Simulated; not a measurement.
```sh
dft run in.yaml --threads 2 --pin off --events-out ev --progress --plain --max-ram 4352MiB
```

```yaml
crystal:
  periodic: [false, false, false]
  atoms:
    - {symbol: C, position_ang: [-0.080932, -0.911803, -0.030128]}
    - {symbol: C, position_ang: [0.051933, 0.343969, -0.417137]}
    - {symbol: Si, position_ang: [0.198738, 1.920593, -0.933029]}
    - {symbol: N, position_ang: [-0.353239, -1.357149, 1.236474]}
    - {symbol: H, position_ang: [1.501333, 2.615528, -1.023257]}
    - {symbol: H, position_ang: [-0.957172, 2.746849, -1.344228]}
    - {symbol: H, position_ang: [-0.018622, -1.716343, -0.765164]}
    - {symbol: H, position_ang: [-0.099389, -2.303434, 1.460300]}
    - {symbol: H, position_ang: [-0.239365, -0.691784, 1.983420]}
basis:
  gaussian: {orbitals: def2-TZVPP}
correlation: {method: ccsd_t}
```

Describe the molecule in this file.

Formula C₂H₅NSi. Coordination, clear cases only: 1 C trigonal planar; 1 C linear; 1 Si trigonal planar.

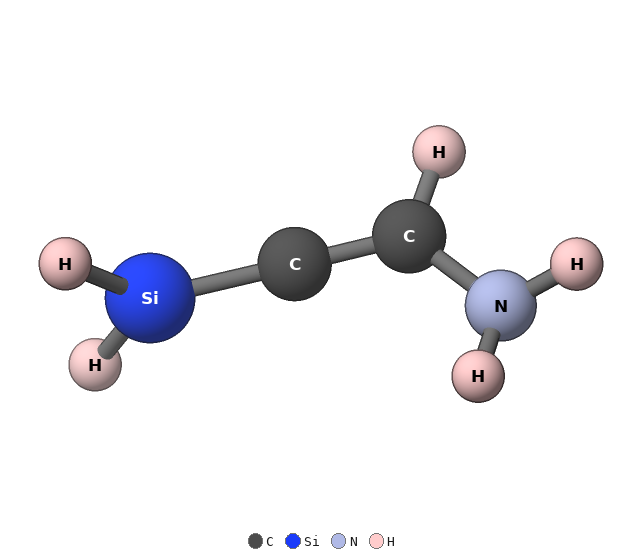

The CCSD(T)/def2-TZVPP run behind this (9 atoms in its input) took 22 s of wall time on 2 threads of Intel Xeon 6975P-C. The host was shared, so the time is rough. The program was a development build.
